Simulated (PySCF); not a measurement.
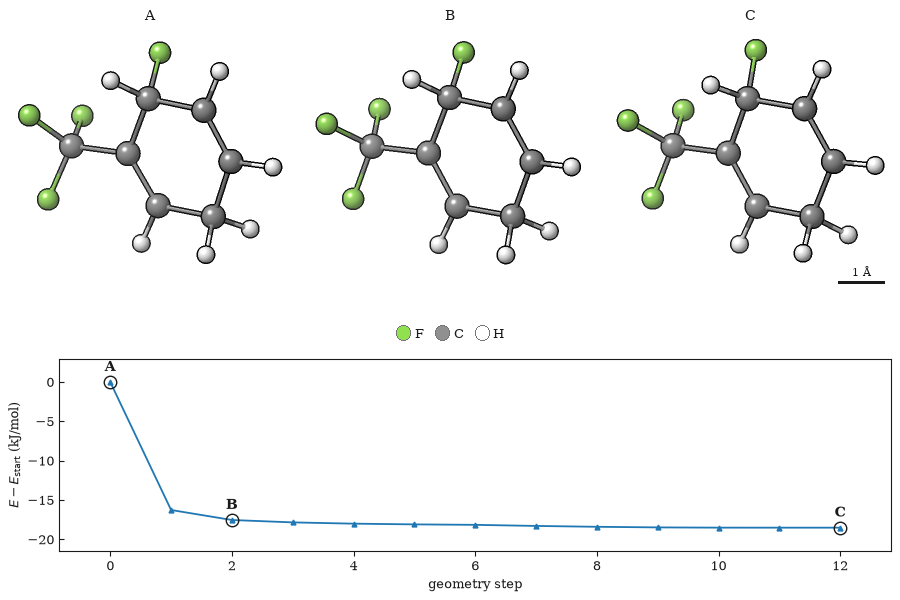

Frames of a relaxation of C₇H₆F₄, marked on the history of the run. A ball-and-stick model, seen at a tilt.

The start comes from GFN2-xTB. Its atoms were then displaced at random by about 0.01 Å.

Method: PBE0-D3(BJ)/def2-SVP geometry optimisation, gas phase in PySCF 2.14.0, density-fitted response routines. 

Q: What happens along the run?

A: After 12 geometry steps the energy has fallen by 18.5 kJ/mol. The atom that moves furthest after the best rigid fit is an F atom (0.19 Å). Largest moves by element: F 0.19 Å, H 0.15 Å, C 0.08 Å. Among the contacts that change: C–C 1.283 → 1.334 Å, C–H 1.128 → 1.094 Å, C–F 1.359 → 1.332 Å, C–C 1.513 → 1.493 Å. Among the angles between lasting bonds that change: C–C–C 126.9° → 123.0°, C–C–H 114.2° → 117.3°, H–C–H 106.9° → 104.0°. Cost: 3.8 min on 1 thread of Intel(R) Xeon(R) Platinum 8488C, on a shared host. From step 0 to 2: an F atom moves most (0.22 Å), energy −17.5 kJ/mol. From step 2 to 12: an F atom moves most (0.21 Å), energy −0.97 kJ/mol.

```json
{"step": "0", "E − E(0), kJ/mol": "0.00"}
{"step": "1", "E − E(0), kJ/mol": "-16.26"}
{"step": "2", "E − E(0), kJ/mol": "-17.53"}
{"step": "3", "E − E(0), kJ/mol": "-17.83"}
{"step": "4", "E − E(0), kJ/mol": "-17.99"}
{"step": "5", "E − E(0), kJ/mol": "-18.08"}
{"step": "6", "E − E(0), kJ/mol": "-18.14"}
{"step": "7", "E − E(0), kJ/mol": "-18.28"}
{"step": "8", "E − E(0), kJ/mol": "-18.39"}
{"step": "9", "E − E(0), kJ/mol": "-18.47"}
{"step": "10", "E − E(0), kJ/mol": "-18.50"}
{"step": "11", "E − E(0), kJ/mol": "-18.50"}
{"step": "12", "E − E(0), kJ/mol": "-18.50"}
```
